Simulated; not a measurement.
# Geometry relaxation, with input and output: BNH6SO2 (part 1 of 2)

System: BNH6SO2.
Method: RKS r2SCAN-D4/def2-SVP.

The input holds or restrains some coordinates. It belongs to a series of runs on one base structure; here: pulled along the bonds that form and break, towards end A. Figures and captions count atoms from 1; the log counts them from 0 in places.

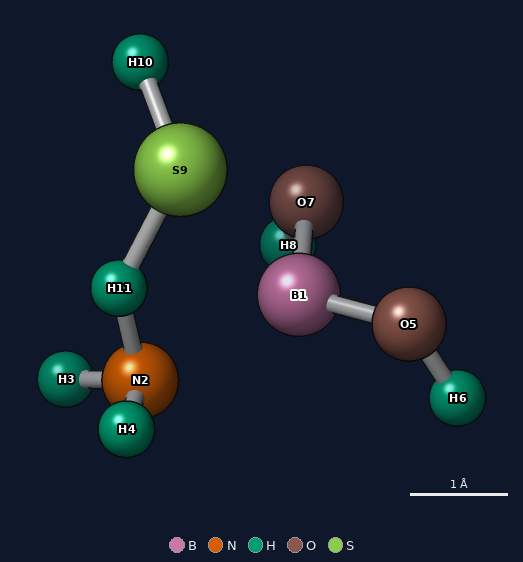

Figure 1. The starting structure (ball-and-stick view, seen at a tilt; atoms are numbered from 1 in the order of the input). Bond lengths as drawn: B–O 1.41 Å, H–N 1.06 to 1.15 Å, H–O 1.01 Å and H–S 1.40 to 1.42 Å.

## Input
```yaml
crystal:
  periodic: [false, false, false]
  atoms:
    - { symbol: B, position_ang: [0.0, 0.0, 0.0] }
    - { symbol: "N", position_ang: [0.0, 0.0, 1.9] }
    - { symbol: H, position_ang: [-0.877, -0.2713, 2.43] }
    - { symbol: H, position_ang: [0.877, 0.2713, 2.43] }
    - { symbol: O, position_ang: [1.2211, 0.0, -0.705] }
    - { symbol: H, position_ang: [1.5209, -0.9519, -0.8599] }
    - { symbol: O, position_ang: [-1.2211, 0.0, -0.705] }
    - { symbol: H, position_ang: [-1.7308, -0.8467, -0.4965] }
    - { symbol: S, position_ang: [-0.2739, 2.0601, 0.6906] }
    - { symbol: H, position_ang: [-1.575, 2.4834, 0.394] }
    - { symbol: H, position_ang: [-0.1503, 1.1307, 1.7562] }
basis:
  gaussian: { orbitals: def2-SVP }
hamiltonian:
  xc: r2scan
  dispersion: d4
relax:
  f_tol: 0.15
  max_steps: 25
  restrain:
    - { distance: [0, 8], at: 3.09, k: 30.0 }
    - { distance: [10, 1], at: 2.26, k: 30.0 }
    - { distance: [0, 1], at: 1.55, k: 30.0 }
    - { distance: [10, 8], at: 1.4, k: 30.0 }
output:
  orbitals: {}
```

Run as:
```bash
dft run input.yaml --threads 4 --pin off --max-ram 5120MiB --backend cpu --events-out ev --progress --plain --runs-dir out
```

## The program's output
```
The last accepted step is kept in [file] (removed where the run ends without a failure and the disk answers)
Engine: dft, aarch64-unknown-linux-gnu
Functional definition: r2SCAN
  parameter k0 = 0.174
  parameter k1 = 0.065
  parameter a1 = 4.9479
  exchange = r2scan_x(k0 = k0, k1 = k1, a1 = a1)
  correlation = r2scan_c
1165 factors; their error is unknown
mean field evaluation 1: about -17169.4676 eV, gradient 7.9e1 eV
mean field evaluation 2: about -17147.1596 eV, gradient 1.3e2 eV
mean field evaluation 4: about -17180.8937 eV, gradient 4.8e0 eV
mean field evaluation 8: about -17180.9515 eV, gradient 1.4e-1 eV
mean field evaluation 16: about -17180.9004 eV, gradient 6.1e-4 eV
mean field -17180.90036350 eV, -631.3864427260 hartree, gradient 1.5e-5 eV, S^2 0.000000; 0 other end points of the search recorded, 0 dependent functions left out
the calculation of the forces begins
reference -17180.90037319 eV, -631.3864430823 hartree; 25, 25 occupied and 79, 79 virtual orbitals, 1165 factors
relax step   1: F+E_penalty+E_count = -17180.95520908 eV  Δ(F+E_penalty+E_count) = +0.000e0 eV  max|allowed force component| = 5.893e0 eV/Å  E_restraint = 32.48631879 eV  max|allowed force component, restraints' pulls added| = 3.583e1 eV/Å  Δτ_max = 0.0000 Å  (31 SCF iters, accepted)
  distance B 0 - S 8 = 2.1900 Å
  distance H 10 - N 1 = 1.1497 Å
  distance B 0 - N 1 = 1.9000 Å
  distance H 10 - S 8 = 1.4194 Å
these checks for a lower state are left out or cut short: starts, cluster_reference, orbital_swaps, neighbouring_geometries, increment
1165 factors; their error is unknown
mean field -17181.73068589 eV, -631.4169565112 hartree, gradient 8.7e-6 eV, S^2 0.000000; 0 other end points of the search recorded, 0 dependent functions left out
[... from here on the field's lines of each further geometry are left out, up to the last ...]
relax step   2: F+E_penalty+E_count = -17181.78529253 eV  Δ(F+E_penalty+E_count) = -8.301e-1 eV  max|allowed force component| = 3.125e0 eV/Å  E_restraint = 17.02044866 eV  max|allowed force component, restraints' pulls added| = 2.495e1 eV/Å  Δτ_max = 0.1948 Å  (36 SCF iters, accepted)
relax step   3: F+E_penalty+E_count = -17182.42387130 eV  Δ(F+E_penalty+E_count) = -6.386e-1 eV  max|allowed force component| = 2.706e0 eV/Å  E_restraint = 5.24138926 eV  max|allowed force component, restraints' pulls added| = 1.376e1 eV/Å  Δτ_max = 0.1950 Å  (35 SCF iters, accepted)
relax step   4: F+E_penalty+E_count = -17183.29490772 eV  Δ(F+E_penalty+E_count) = -8.710e-1 eV  max|allowed force component| = 2.477e0 eV/Å  E_restraint = 0.49947560 eV  max|allowed force component, restraints' pulls added| = 4.967e0 eV/Å  Δτ_max = 0.1947 Å  (35 SCF iters, accepted)
relax step   5: F+E_penalty+E_count = -17184.31978631 eV  Δ(F+E_penalty+E_count) = -1.025e0 eV  max|allowed force component| = 1.472e0 eV/Å  E_restraint = 0.04425918 eV  max|allowed force component, restraints' pulls added| = 1.584e0 eV/Å  Δτ_max = 0.1944 Å  (36 SCF iters, accepted)
relax step   6: F+E_penalty+E_count = -17184.69075130 eV  Δ(F+E_penalty+E_count) = -3.710e-1 eV  max|allowed force component| = 1.166e0 eV/Å  E_restraint = 0.07367685 eV  max|allowed force component, restraints' pulls added| = 1.190e0 eV/Å  Δτ_max = 0.1945 Å  (35 SCF iters, accepted)
relax step   7: F+E_penalty+E_count = -17184.84071702 eV  Δ(F+E_penalty+E_count) = -1.500e-1 eV  max|allowed force component| = 1.358e0 eV/Å  E_restraint = 0.06656400 eV  max|allowed force component, restraints' pulls added| = 8.199e-1 eV/Å  Δτ_max = 0.2000 Å  (35 SCF iters, accepted)
relax step   8: F+E_penalty+E_count = -17184.92689315 eV  Δ(F+E_penalty+E_count) = -8.618e-2 eV  max|allowed force component| = 1.593e0 eV/Å  E_restraint = 0.07447113 eV  max|allowed force component, restraints' pulls added| = 1.377e0 eV/Å  Δτ_max = 0.1916 Å  (35 SCF iters, accepted)
relax step   9: F+E_penalty+E_count = -17185.06215462 eV  Δ(F+E_penalty+E_count) = -1.353e-1 eV  max|allowed force component| = 1.740e0 eV/Å  E_restraint = 0.06883739 eV  max|allowed force component, restraints' pulls added| = 8.377e-1 eV/Å  Δτ_max = 0.1998 Å  (29 SCF iters, accepted)
relax step  10: F+E_penalty+E_count = -17185.14166875 eV  Δ(F+E_penalty+E_count) = -7.951e-2 eV  max|allowed force component| = 1.825e0 eV/Å  E_restraint = 0.06979999 eV  max|allowed force component, restraints' pulls added| = 5.336e-1 eV/Å  Δτ_max = 0.2000 Å  (29 SCF iters, accepted)
relax step  11: F+E_penalty+E_count = -17185.22079995 eV  Δ(F+E_penalty+E_count) = -7.913e-2 eV  max|allowed force component| = 1.849e0 eV/Å  E_restraint = 0.07289603 eV  max|allowed force component, restraints' pulls added| = 4.738e-1 eV/Å  Δτ_max = 0.2000 Å  (29 SCF iters, accepted)
relax step  12: F+E_penalty+E_count = -17185.24490990 eV  Δ(F+E_penalty+E_count) = -2.411e-2 eV  max|allowed force component| = 1.821e0 eV/Å  E_restraint = 0.06756174 eV  max|allowed force component, restraints' pulls added| = 4.020e-1 eV/Å  Δτ_max = 0.2000 Å  (35 SCF iters, accepted)
relax step  13: F+E_penalty+E_count = -17185.26208756 eV  Δ(F+E_penalty+E_count) = -1.718e-2 eV  max|allowed force component| = 1.860e0 eV/Å  E_restraint = 0.06649287 eV  max|allowed force component, restraints' pulls added| = 3.531e-1 eV/Å  Δτ_max = 0.1998 Å  (28 SCF iters, accepted)
the calculation of the forces begins
reference -17185.21410004 eV, -631.5449696200 hartree; 25, 25 occupied and 79, 79 virtual orbitals, 1165 factors
relax step  14: F+E_penalty+E_count = -17185.26818054 eV  Δ(F+E_penalty+E_count) = -6.093e-3 eV  max|allowed force component| = 1.843e0 eV/Å  E_restraint = 0.06201220 eV  max|allowed force component, restraints' pulls added| = 1.196e-1 eV/Å  Δτ_max = 0.0482 Å  (29 SCF iters, accepted)
  distance B 0 - S 8 = 3.1039 Å
  distance H 10 - N 1 = 2.2587 Å
  distance B 0 - N 1 = 1.4901 Å
  distance H 10 - S 8 = 1.3811 Å
1165 factors; their error is unknown
mean field evaluation 128: about -17185.2600 eV, gradient 1.1e-1 eV
```

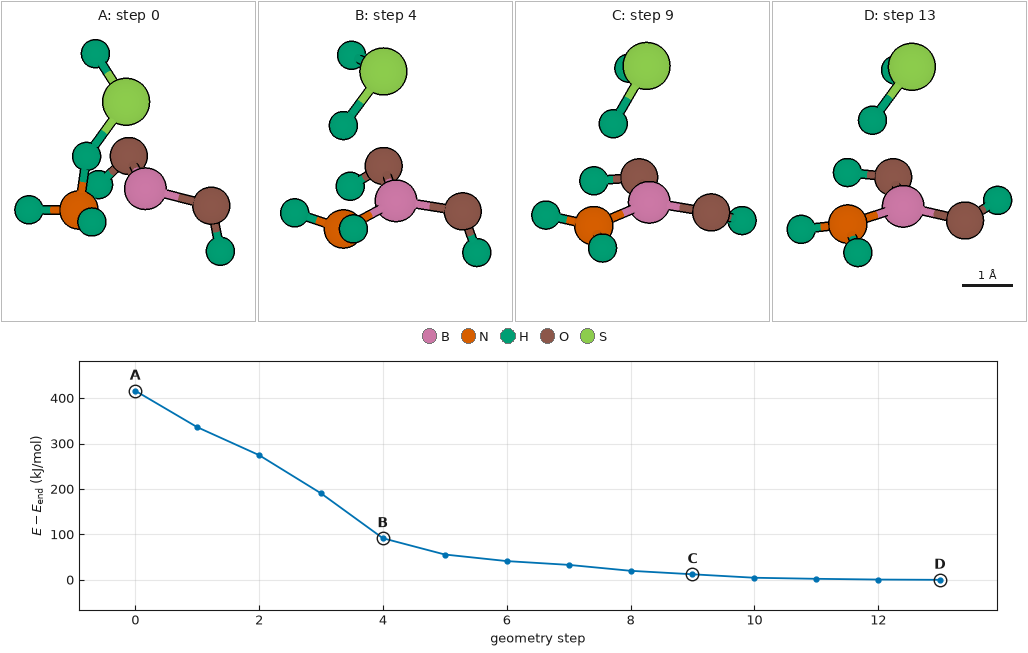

Figure 2. Frames of the restrained relaxation (ball-and-stick view, seen at a tilt) above the curves, on which the letters mark them (the first geometry is step 0 here and step 1 in the log).

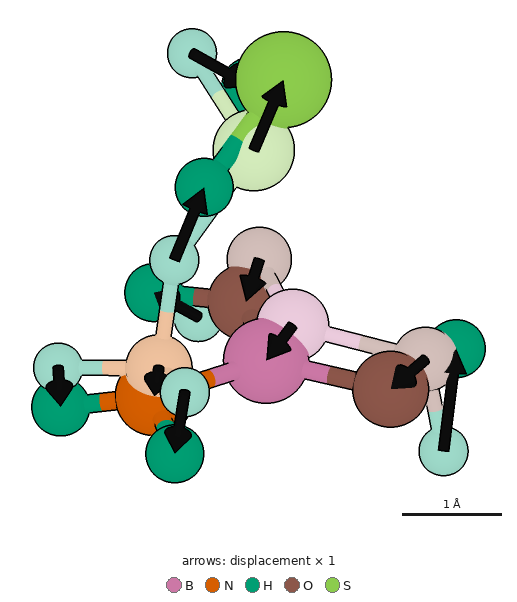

Figure 3. Start (faint) and end (solid) with the displacements as black arrows, at true length (ball-and-stick view, seen at a tilt). The two geometries are laid on each other by the best rigid fit. Over 13 geometry steps the energy falls by 416.1 kJ/mol. The largest force component goes from 5.9 to 1.8 eV/Å. The atom that moves furthest after the best rigid fit is H6 (1.05 Å). Largest moves by element: H 1.05 Å, S 0.79 Å, O 0.55 Å, B 0.47 Å, N 0.36 Å. Distances before and after: N2–H11 1.150 → 2.259 Å, B1–N2 1.900 → 1.490 Å, S9–H10 1.400 → 1.348 Å, B1–O5 1.410 → 1.360 Å. Bonds break: N2–H11 (1.15 → 2.26 Å). Among the angles that change: H10–S9–H11 116.0° → 90.9°, H3–N2–H4 120.0° → 113.1°, B1–O7–H8 109.5° → 113.4°. (Atoms are counted from 1 in the order of the input.)

```
mean field -17185.21409072 eV, -631.5449692775 hartree, gradient 1.5e-5 eV, S^2 0.000000; 1 other end points of the search recorded, 0 dependent functions left out
the calculation of the forces begins
reference -17185.21410004 eV, -631.5449696200 hartree; 25, 25 occupied and 79, 79 virtual orbitals, 1165 factors
Total energy: -17185.26818986 eV, -631.5469573842 hartree
Atom 0 at     0.048588    -0.283739     0.350307 Å, force    -0.100557    -0.493458     1.740679 eV/Å
Atom 1 at    -0.046963    -0.388314     1.833697 Å, force     0.231907     0.213991    -1.842944 eV/Å
Atom 2 at    -0.853730    -0.778634     2.299189 Å, force    -0.079811    -0.048686     0.052585 eV/Å
Atom 3 at     0.813552    -0.517875     2.354819 Å, force    -0.025903    -0.011457    -0.011246 eV/Å
Atom 4 at     1.288022    -0.155544    -0.193943 Å, force    -0.019719    -0.005423    -0.002198 eV/Å
Atom 5 at     1.239220     0.064228    -1.132521 Å, force     0.003220    -0.007137     0.013536 eV/Å
Atom 6 at    -1.065253    -0.326599    -0.459892 Å, force     0.035134    -0.039264     0.030875 eV/Å
Atom 7 at    -1.883409    -0.489768     0.021968 Å, force    -0.001121     0.016230    -0.004215 eV/Å
Atom 8 at    -0.279966     2.800306     0.471691 Å, force    -0.019822     0.016763     0.426798 eV/Å
Atom 9 at    -1.254121     2.119553    -0.165267 Å, force     0.001073     0.003295    -0.010656 eV/Å
Atom 10 at    -0.215040     1.831987     1.454351 Å, force    -0.024400     0.355146    -0.393214 eV/Å
Dipole moment:    -0.391887    -0.482337     0.217914 e Å
```

## Trajectory as extended XYZ (Å, eV, eV/Å), 14 frames, from step=1 to step=14
```
11
Properties=species:S:1:pos:R:3:forces:R:3 step=1 energy=-17180.95521
B     0.0000    0.0000    0.0000   -0.1673   4.1333   0.2091
N     0.0000    0.0000    1.9000    0.7612  -3.0739   0.6684
H    -0.8770   -0.2713    2.4300    1.8062  -0.0037  -0.2991
H     0.8770    0.2713    2.4300   -1.0337  -1.8416  -0.2123
O     1.2211    0.0000   -0.7050   -0.2104  -2.7167   1.2311
H     1.5209   -0.9519   -0.8599   -0.4289   1.7418   0.1482
O    -1.2211    0.0000   -0.7050   -0.7722  -3.8425   1.3831
H    -1.7308   -0.8467   -0.4965    0.6646   1.4232  -0.6624
S    -0.2739    2.0601    0.6906   -0.3672   5.8934  -4.1799
H    -1.5750    2.4834    0.3940    1.0533  -0.6081   0.1587
H    -0.1503    1.1307    1.7562   -1.3055  -1.1051   1.5550
11
Properties=species:S:1:pos:R:3:forces:R:3 step=2 energy=-17181.78529
B     0.0110   -0.1069    0.0262   -0.2069   3.1250   1.0991
N     0.0292   -0.1491    1.8566    0.3748  -0.7833  -0.5791
H    -0.8605   -0.2805    2.4246    1.7139  -0.0677  -0.8634
H     0.8634    0.2449    2.4212   -1.5458  -1.6774  -1.1235
O     1.2171   -0.0205   -0.6897   -0.6882  -1.8879   1.3159
H     1.5230   -0.9452   -0.8623   -0.0389   0.9501   0.0408
O    -1.2154   -0.0284   -0.6876    0.6511  -2.4891   1.5498
H    -1.7332   -0.8450   -0.5016    0.0504   0.6776  -0.2278
S    -0.2822    2.2532    0.7150    0.6788   2.8803  -1.3857
H    -1.5811    2.4858    0.3911    0.1290  -0.4212   0.4106
H    -0.1803    1.2674    1.7409   -1.1182  -0.3066  -0.2367
11
Properties=species:S:1:pos:R:3:forces:R:3 step=3 energy=-17182.42387
B     0.0260   -0.2291    0.0747   -0.3804   2.7059   1.7019
N     0.0631   -0.3270    1.7843    0.0571   0.7194  -0.0286
H    -0.8397   -0.2810    2.4024    1.9855  -0.3291  -1.9024
H     0.8367    0.2257    2.3913   -1.8960  -2.1138  -2.2522
O     1.2041   -0.0390   -0.6697   -0.8363  -1.4143   1.4388
H     1.5262   -0.9385   -0.8626    0.3090   0.3752  -0.1155
O    -1.1946   -0.0507   -0.6620    1.3737  -1.8774   1.5957
H    -1.7367   -0.8390   -0.5008   -0.4176   0.2332   0.0018
S    -0.2843    2.4215    0.7421    0.7966   1.6051  -0.0560
H    -1.5848    2.4795    0.4006   -0.1435  -0.4367   0.3961
H    -0.2253    1.4532    1.7340   -0.8481   0.5324  -0.7794
```

Time and hardware: the r2SCAN-D4/def2-SVP relaxation behind this (11 atoms in its input) needed 29 s on 4 threads of Arm Neoverse V2, with a peak memory of 0.17 GiB. The host was shared, so the time is rough. The program was a development build.
